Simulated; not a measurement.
# States layer by layer in Te/Nb(100)

The density of states of Te/Nb(100), projected onto the atoms of each layer (PBE, 5 × 5 k-points in the plane). Symbols along the top name the layers, the dashed line is the Fermi level. The brightest or darkest 1 % of values share one colour.

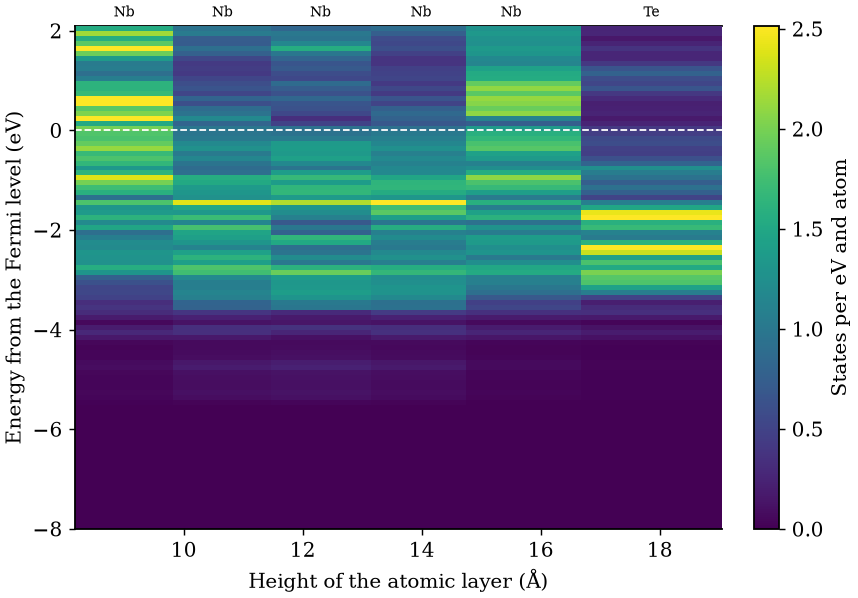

The filled Te states in this window gather around −2.7 eV: 53 % of them lie within 0.75 eV of it. Within 1 eV of the Fermi level the Nb layer at 9.0 Å has the most states, 2.02 per eV and atom, and the Te layer at 17.9 Å (one atom a cell, where full layers have four) the fewest, 0.53. There is one Te atom to 43.6 Å² of surface. Te sits on the upper face alone, at bridge sites; whether it would rather sit elsewhere isn't told here. The lower face is bare. Only some of the empty bands were computed, so the map stops below the last of them and may lack states near its top. Spin–orbit coupling is left out.

Measured cost: 8.6 min on 4 threads of Arm Neoverse V1, shared host (relaxation of atoms and DOS, PBE, Nb20Te, 21 atoms, k-mesh 5×5×1, cutoff 420 eV).
